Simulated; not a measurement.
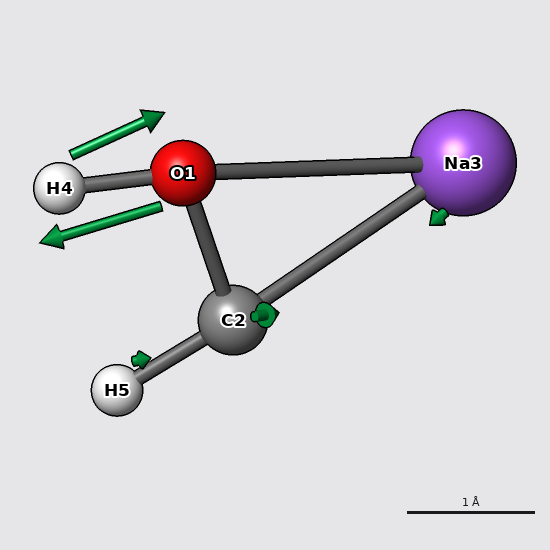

Arrows show the forces on the atoms, 0.5 Å of arrow for 1 eV/Å; forces under a tenth of the largest aren't drawn. State: neutral, doublet. Level of theory: r2SCAN-D4/def2-TZVPP.

Q: On which atom is the force largest, and how large is it?

A: On O1: 2.05 eV/Å.

Q: Along which bond is the force strongest?

A: O1–H4, now 0.999 Å: the forces pull its atoms together, so a first step downhill shortens it.

List the force components in the frame of the picture (x right, y up, z towards the viewer), in eV/Å.

| atom | Fx | Fy | Fz |
| --- | --- | --- | --- |
| O1 | −1.95 | −0.59 | 0.21 |
| C2 | 0.41 | 0.07 | −0.46 |
| Na3 | −0.26 | −0.23 | 0.12 |
| H4 | 1.51 | 0.69 | 0.00 |
| H5 | 0.29 | 0.06 | 0.13 |

Time and hardware: the run behind this (5 atoms in its input) took 5.5 s (wall time) on 2 threads of Arm Neoverse V2. The host was shared, and the program was a development build.
